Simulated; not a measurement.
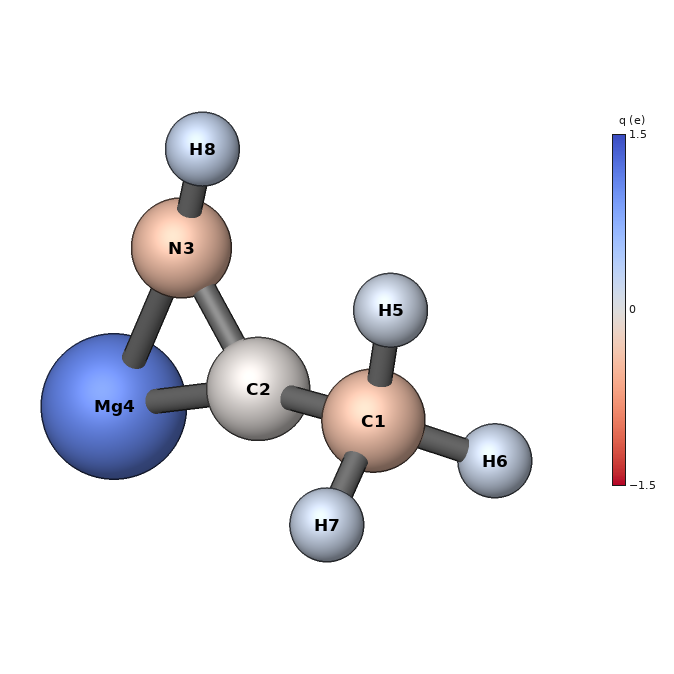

Atoms are coloured by their Mulliken charges. Charge +1, singlet. The computed structure is the end point of a PBE0-D4/def2-TZVP optimisation. No frequency run is at hand to confirm it as a minimum. Method: RKS PBE0-D4/def2-TZVP.

**Which atom carries the highest charge (most positive or least negative)?**

Mg4 (1.08 e).

**And the lowest?**

N3 (−0.39 e).

List the Mulliken charges.

```json
{"atom": "C1", "value (e)": "−0.38"}
{"atom": "C2", "value (e)": "−0.04"}
{"atom": "N3", "value (e)": "−0.39"}
{"atom": "Mg4", "value (e)": "1.08"}
{"atom": "H5", "value (e)": "0.15"}
{"atom": "H6", "value (e)": "0.18"}
{"atom": "H7", "value (e)": "0.18"}
{"atom": "H8", "value (e)": "0.23"}
```

Mulliken values depend strongly on the basis set and can even reverse the polarity of a bond.

Timing: the PBE0-D4/def2-TZVP run behind this (8 atoms in its input) took 27 s of wall time on 2 threads of Arm Neoverse V1. The host was shared, and the program was a development build.
